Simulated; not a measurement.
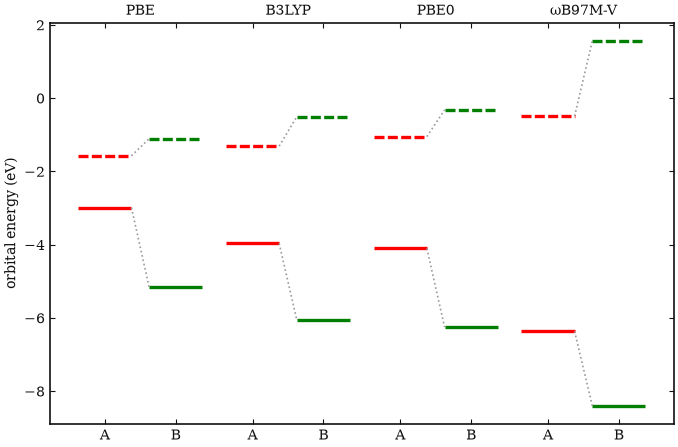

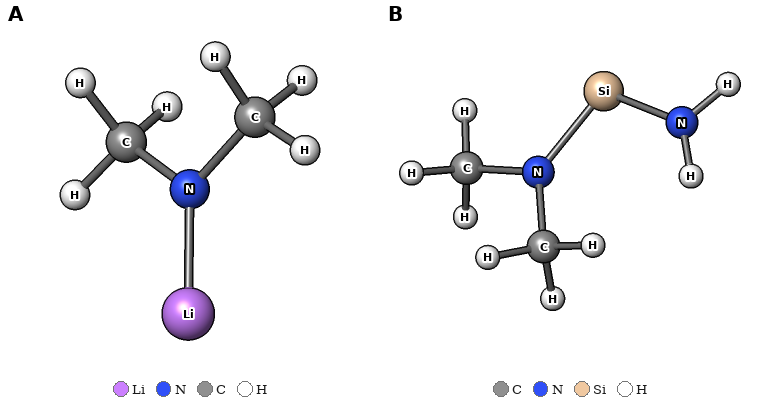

One change: A, C₂H₆LiN (SMILES [Li][N](C)C), becomes B, C₂H₈N₂Si (SMILES CN(C)[Si]N). Li on N is replaced by SiNH₂ (bound through Si). HOMO (solid) and LUMO (dashed) computed in def2-TZVPP at PBE0-D4/def2-TZVP geometries, both minima by their frequencies, gas phase. Empty levels above zero depend strongly on the basis.

**What does the change do to HOMO and LUMO?**

PBE: the HOMO falls by 2.17 eV, the LUMO rises by 0.47 eV, and the separation goes from 1.42 to 4.06 eV. B3LYP: the HOMO falls by 2.10 eV, the LUMO rises by 0.81 eV, and the separation goes from 2.66 to 5.57 eV. PBE0: the HOMO falls by 2.15 eV, the LUMO rises by 0.73 eV, and the separation goes from 3.05 to 5.93 eV. ωB97M-V: the HOMO falls by 2.04 eV, the LUMO rises by 2.05 eV, and the separation goes from 5.87 to 9.96 eV.

**Do the functionals agree on the effect?**

They agree on the direction for both levels; the HOMO shift lies between −2.17 and −2.04 eV and the LUMO shift between 0.47 and 2.05 eV, while the separations themselves differ by up to 5.9 eV between functionals.

Caveats: one conformer of each flexible molecule.
